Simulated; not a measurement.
Run report: SiNH₆ClF₂, nudged elastic band (part 2 of 2)

SiNH₆ClF₂; RKS BLYP-D4/cc-pVDZ. It belongs to a series of runs on one base structure; here: band between the two ends.

Geometry of the input (Å):
```
Si -0.6631  -1.0915  -0.6972
Cl 1.2606  -1.7767  0.1556
H  -0.8012  -1.9938  -1.8797
H  -1.6410  -1.3349  0.3991
N  -0.6884  0.5630  -1.1792
H  0.3382  1.2940  1.5805
F  -0.6135  1.4522  1.4954
H  1.7594  -0.0534  1.0468
F  1.8389  0.8322  1.4414
H  -0.1094  0.8730  -1.9664
H  -0.6805  1.2361  -0.3963
```

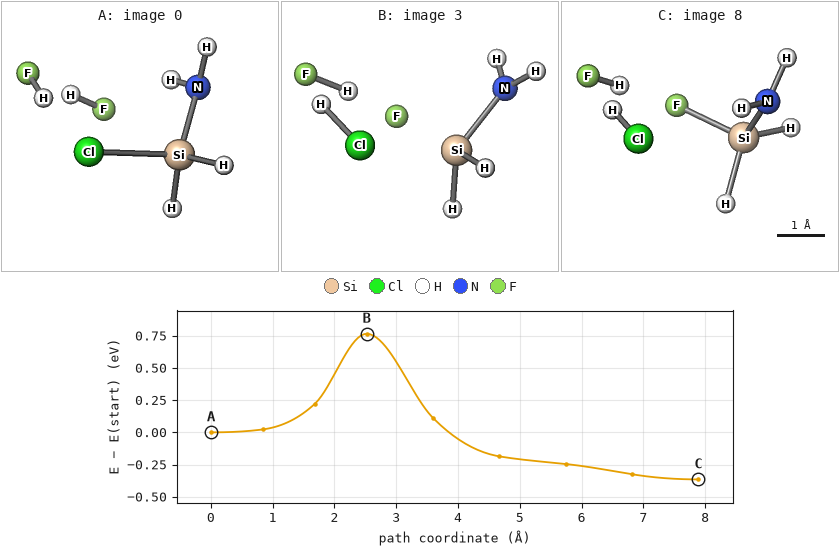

**Figure 1.** Images of the last band (counted from 0; ball-and-stick, seen at a tilt) above the energy along the path; the line is a cubic interpolation that uses the forces. The highest image is number 3, 0.765 eV above the start and 1.130 eV above the end (the climbing image); the end lies 0.365 eV below the start. The path is 7.89 Å long. The band converged in 26 iterations.

```
Total energy: -27422.33195438 eV, -1007.7521117994 hartree
Atom 0 at    -0.710979    -0.609877    -0.389691 Å, force     0.001873     0.001676     0.002949 eV/Å
Atom 1 at     1.520896    -1.560799     0.460260 Å, force    -0.000603     0.001638    -0.001176 eV/Å
Atom 2 at    -0.437732    -1.657721    -1.438914 Å, force     0.000091    -0.000551    -0.000134 eV/Å
Atom 3 at    -1.803658    -1.142158     0.480000 Å, force    -0.000987    -0.000435     0.000938 eV/Å
Atom 4 at    -0.908307     0.761712    -1.425263 Å, force    -0.000004    -0.001250    -0.002278 eV/Å
Atom 5 at     0.724748     0.798611     1.543791 Å, force     0.000365     0.000378     0.000933 eV/Å
Atom 6 at    -0.364565     0.625513     1.047204 Å, force     0.000489    -0.000836    -0.002506 eV/Å
Atom 7 at     1.861708    -0.349756     1.334640 Å, force    -0.000231    -0.001452     0.000133 eV/Å
Atom 8 at     1.778689     0.718293     1.895527 Å, force    -0.000938     0.000066     0.000190 eV/Å
Atom 9 at    -0.688904     0.692367    -2.420491 Å, force    -0.000201     0.000635    -0.000316 eV/Å
Atom 10 at    -0.971794     1.723916    -1.086963 Å, force     0.000146     0.000130     0.001267 eV/Å
Dipole moment:    -0.128827     0.351919    -0.284271 e Å
this run last wrote the band of iteration 26 to [file]
```

The last band as extended XYZ (Å, eV, eV/Å)
```
11
Properties=species:S:1:pos:R:3:forces:R:3 image=0 energy=-27423.09662
Si   -0.6631   -1.0915   -0.6972   -0.0010   0.0039  -0.0222
Cl    1.2606   -1.7767    0.1556    0.0042   0.0022   0.0052
H    -0.8012   -1.9938   -1.8797   -0.0015  -0.0029  -0.0022
H    -1.6410   -1.3349    0.3991   -0.0040   0.0008   0.0069
N    -0.6884    0.5630   -1.1792    0.0168  -0.0074   0.0038
H     0.3382    1.2940    1.5805   -0.0187   0.0007  -0.0025
F    -0.6135    1.4522    1.4954    0.0236  -0.0013   0.0009
H     1.7594   -0.0534    1.0468    0.0028   0.0214   0.0155
F     1.8389    0.8322    1.4414   -0.0078  -0.0214  -0.0164
H    -0.1094    0.8730   -1.9664   -0.0116  -0.0027   0.0117
H    -0.6805    1.2361   -0.3963   -0.0027   0.0068  -0.0007
11
Properties=species:S:1:pos:R:3:forces:R:3 image=1 energy=-27423.07378
Si   -0.6585   -1.0123   -0.6882   -0.0030  -0.0148  -0.0123
Cl    1.3596   -1.5803    0.0303    0.0031  -0.0068  -0.0185
H    -0.8415   -2.0063   -1.7881   -0.0185  -0.0149  -0.0113
H    -1.5324   -1.2206    0.4981    0.0109  -0.0061  -0.0002
N    -0.8121    0.5816   -1.3292    0.0043  -0.0107   0.0060
H     0.4009    1.1810    1.6385   -0.0089   0.0227   0.0042
F    -0.5180    1.3229    1.3656   -0.0104   0.0389   0.0109
H     1.8282   -0.1052    1.2983   -0.0087   0.0024  -0.0124
F     1.8757    0.6913    1.8532   -0.0066  -0.0002  -0.0074
H    -0.3881    0.8056   -2.2344    0.0228   0.0100   0.0129
H    -0.7135    1.3423   -0.6438    0.0149  -0.0204   0.0281
11
Properties=species:S:1:pos:R:3:forces:R:3 image=2 energy=-27422.87604
Si   -0.6584   -0.8421   -0.5671    0.0288  -0.1371  -0.1040
Cl    1.3354   -1.5214    0.2382   -0.1163   0.0176  -0.1344
H    -0.6568   -1.8496   -1.6650   -0.1367  -0.1118  -0.1344
H    -1.6534   -1.1422    0.4977    0.0845   0.0073   0.0107
N    -0.8594    0.6600   -1.3989    0.0312  -0.0551   0.0140
H     0.5061    0.9495    1.5930   -0.1266   0.0864   0.0292
F    -0.4128    0.9270    1.2493   -0.0256   0.1809   0.1204
H     1.9122   -0.1501    1.4224    0.0286   0.1102   0.0523
F     1.9348    0.6860    1.9435    0.0963  -0.0271   0.0282
H    -0.6023    0.7167   -2.3876    0.0535   0.0184   0.0209
H    -0.8453    1.5663   -0.9254    0.0822  -0.0895   0.0971
11
Properties=species:S:1:pos:R:3:forces:R:3 image=3 energy=-27422.33161
Si   -0.7110   -0.6099   -0.3897    0.0019   0.0017   0.0029
Cl    1.5209   -1.5608    0.4603   -0.0006   0.0016  -0.0012
H    -0.4377   -1.6577   -1.4389    0.0001  -0.0006  -0.0001
H    -1.8037   -1.1422    0.4800   -0.0010  -0.0004   0.0009
N    -0.9083    0.7617   -1.4253    0.0000  -0.0013  -0.0023
H     0.7247    0.7986    1.5438    0.0004   0.0004   0.0009
F    -0.3646    0.6255    1.0472    0.0005  -0.0008  -0.0025
H     1.8617   -0.3498    1.3346   -0.0002  -0.0015   0.0001
F     1.7787    0.7183    1.8955   -0.0009   0.0001   0.0002
H    -0.6889    0.6924   -2.4205   -0.0002   0.0006  -0.0003
H    -0.9718    1.7239   -1.0870    0.0001   0.0001   0.0013
11
Properties=species:S:1:pos:R:3:forces:R:3 image=4 energy=-27422.98392
Si   -0.9934   -0.4892   -0.4059   -0.1414   0.0809   0.0061
Cl    2.0053   -1.7274    0.5970    0.2391  -0.0959   0.0841
H    -0.2687   -1.5621   -1.1500    0.0972   0.0421   0.1549
H    -2.1980   -1.0474    0.2730   -0.2249   0.0615  -0.1144
N    -1.1668    0.8135   -1.5299   -0.1167   0.0340  -0.0521
H     0.9270    0.8277    1.6214    0.0959   0.0209   0.0434
F    -0.3546    0.2986    0.9884   -0.0033  -0.1788  -0.0566
H     2.0764   -0.5611    1.2634    0.1057  -0.1226  -0.0261
F     1.8413    0.9062    1.9336    0.0289   0.1022   0.0350
H    -0.6435    0.7659   -2.4072    0.0408   0.0291  -0.0039
H    -1.2249    1.7754   -1.1836   -0.1213   0.0266  -0.0705
11
Properties=species:S:1:pos:R:3:forces:R:3 image=5 energy=-27423.28281
Si   -1.1254   -0.4435   -0.3541   -0.0074   0.0108   0.0177
Cl    2.4676   -1.7953    0.5986    0.0432  -0.0072   0.0057
H    -0.2521   -1.5428   -0.8475    0.0009   0.0006   0.0333
H    -2.5057   -0.8360    0.0571   -0.0349   0.0265  -0.0232
N    -1.1614    0.7990   -1.5551   -0.0049  -0.0033  -0.0033
H     0.9044    0.7256    1.5890   -0.0001  -0.0108  -0.0053
F    -0.4825    0.1081    1.1393   -0.0183  -0.0229   0.0050
H     2.3144   -0.5926    1.1576    0.0261  -0.0076  -0.0128
F     1.8324    0.9410    1.7390   -0.0025   0.0014  -0.0182
H    -0.3317    0.9579   -2.1343    0.0388   0.0192   0.0274
H    -1.6599    1.6785   -1.3894   -0.0409  -0.0067  -0.0264
11
Properties=species:S:1:pos:R:3:forces:R:3 image=6 energy=-27423.34213
Si   -1.2043   -0.4805   -0.2566   -0.0054  -0.0022   0.0043
Cl    2.6343   -1.5033    0.1702    0.0070   0.0142  -0.0198
H    -0.4354   -1.7100   -0.5874   -0.0083  -0.0067   0.0110
H    -2.6764   -0.6429   -0.0622   -0.0082   0.0105  -0.0052
N    -0.9180    0.7252   -1.4585    0.0029  -0.0037   0.0116
H     0.7309    0.6302    1.6299   -0.0098  -0.0037   0.0007
F    -0.6764   -0.0192    1.3142   -0.0095  -0.0070   0.0109
H     2.3212   -0.4178    0.8828    0.0021   0.0063  -0.0149
F     1.6446    0.9444    1.6419   -0.0097   0.0023  -0.0078
H     0.0261    0.8711   -1.8287    0.0236  -0.0074   0.0152
H    -1.4464    1.6030   -1.4455    0.0153  -0.0027  -0.0060
11
Properties=species:S:1:pos:R:3:forces:R:3 image=7 energy=-27423.42160
Si   -1.2424   -0.5246   -0.1943    0.0062   0.0059   0.0019
Cl    2.5125   -1.0532   -0.3049   -0.0151   0.0241  -0.0341
H    -0.6577   -1.8734   -0.4215   -0.0134  -0.0152   0.0131
H    -2.7334   -0.4590   -0.1218   -0.0116   0.0157   0.0011
N    -0.6843    0.5869   -1.3877    0.0074  -0.0160   0.0150
H     0.6265    0.5742    1.7142   -0.0040   0.0002   0.0129
F    -0.7648   -0.0993    1.4069   -0.0056  -0.0108  -0.0006
H     2.2101   -0.1930    0.6769   -0.0056   0.0356  -0.0313
F     1.5312    0.9196    1.7273   -0.0178  -0.0139   0.0127
H     0.3110    0.6053   -1.6344    0.0270  -0.0207   0.0149
H    -1.1086    1.5166   -1.4606    0.0325  -0.0049  -0.0056
11
Properties=species:S:1:pos:R:3:forces:R:3 image=8 energy=-27423.46181
Si   -1.3339   -0.4943   -0.1446    0.0129   0.0019   0.0105
Cl    2.6487   -0.4714   -0.6423   -0.0028   0.0003   0.0010
H    -0.8733   -1.9120   -0.1870   -0.0094  -0.0059  -0.0074
H    -2.8118   -0.2768   -0.1731    0.0001  -0.0028  -0.0030
N    -0.5800    0.4095   -1.3985   -0.0074  -0.0078   0.0020
H     0.5703    0.4178    1.8201   -0.0241  -0.0109  -0.0060
F    -0.9053    0.0316    1.4415    0.0048   0.0026   0.0033
H     2.2182    0.0277    0.5287    0.0008  -0.0030  -0.0103
F     1.5149    0.6144    1.9061    0.0181   0.0158   0.0135
H     0.4285    0.2833   -1.5588    0.0049  -0.0004   0.0020
H    -0.8762    1.3705   -1.5919    0.0021   0.0102  -0.0055
```

Results in brief

```tsv
quantity	value
outcome	converged
highest image above the start	0.765 eV
highest image above the end	1.130 eV
wall time	4.2 min (CPU time 8.1 min)
peak memory	0.18 GiB
```

Whether the highest image is a saddle point, and of what order, was not checked.

Hardware: 2 threads of Intel Xeon Platinum 8488C (Sapphire Rapids). The host was shared with other jobs. The program was a development build.
